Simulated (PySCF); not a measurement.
**Core-level calculation, with input and output: BSiH$_{4}$O$_{4}$ (charge −1)**

- system: BSiH$_{4}$O$_{4}$, charge −1
- method: delta-SCF UKS SCAN, aug-pcX-2 on the ionised atom, aug-pcseg-1 elsewhere, spin-free X2C (PySCF 2.14.0)

Figures and captions count atoms from 1; the log counts them from 0 in places.

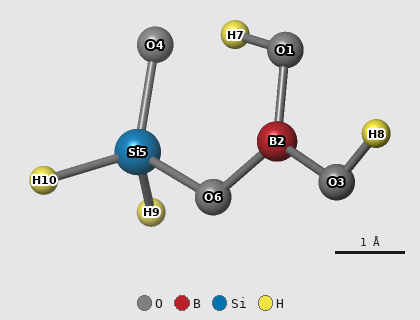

Figure 1. The structure (ball-and-stick view, seen at a tilt; atoms are numbered from 1 in the order of the input).

### Input
```
{"job": {"kind": "xps", "holes": 5, "basis": "aug-pcX-2", "basis_other": "aug-pcseg-1"}, "charge": -1, "multiplicity": 1}
O     -0.109762     0.209311     1.574888
B     -0.019252     1.014636     0.488610
O     -0.081587     2.393609     0.670807
O      0.096679    -1.942555     0.263301
Si     0.210575    -1.127515    -1.094341
O      0.129895     0.555644    -0.792401
H     -0.042085    -0.759796     1.215201
H     -0.185870     2.530780     1.617146
H     -0.882286    -1.359044    -2.124752
H      1.499691    -1.290073    -1.882476
```

The first line tells a small driver script what to run in PySCF; the rest is the geometry in Å.

Launch command:
```bash
OMP_NUM_THREADS=1 python <driver script> task.json out
```

### Output
```
ground state, core basis on atom 0 (O), 216 functions
  cycle   1  E = -618.20613874  |g| = 1.40e+00
  cycle   2  E = -612.74833629  |g| = 3.62e+00
  cycle   3  E = -618.19337065  |g| = 1.30e+00
  cycle   4  E = -618.53529565  |g| = 3.86e-01
  cycle   5  E = -618.57284251  |g| = 2.05e-01
  cycle   6  E = -618.58034815  |g| = 7.20e-02
  cycle   7  E = -618.58109241  |g| = 3.53e-02
  cycle   8  E = -618.58132443  |g| = 5.23e-03
  cycle   9  E = -618.58132771  |g| = 3.69e-03
  cycle  10  E = -618.58132847  |g| = 7.91e-04
[... 71 cycles left out ...]
  cycle   1  E = -598.16447763  |g| = 2.23e+00
  cycle   2  E = -597.59276312  |g| = 2.27e+00
  cycle   3  E = -598.83990112  |g| = 6.39e-01
  cycle   4  E = -598.83474797  |g| = 6.28e-01
  cycle   5  E = -598.98591428  |g| = 1.37e-01
  cycle   6  E = -598.99170728  |g| = 6.91e-02
  cycle   7  E = -598.99340272  |g| = 1.37e-02
  cycle   8  E = -598.99346026  |g| = 7.79e-03
  cycle   9  E = -598.99348125  |g| = 1.25e-03
  cycle  10  E = -598.99348202  |g| = 3.41e-04
  E(ion) = -599.03910088 Eh   <S^2> = 0.7617   hole on atom = 1.000   binding energy = 533.103 eV
```

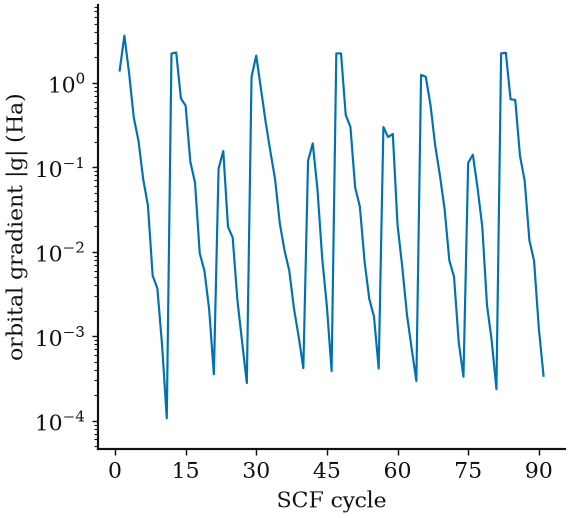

Figure 2. Convergence of the self-consistent field: orbital gradient |g| against the SCF cycle. All cycles printed in the log are drawn one after another.

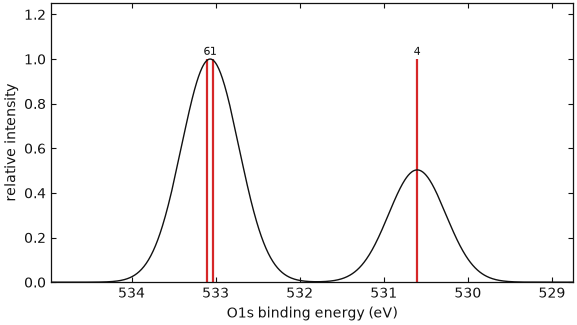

Figure 3. O1s binding energies by ΔSCF of the atoms computed, labelled by atom number, with a Gaussian envelope of 0.8 eV full width. They run from 530.60 eV (atom 4) to 533.10 eV (atom 6).

### Summary

| quantity | value |
| --- | --- |
| outcome | converged |
| hardware | 1 CPU thread, shared host |
| wall time | 68 s |
| peak memory | 0.76 GiB |

Hardware: one thread of Arm Neoverse V1. The machine was shared with other jobs.
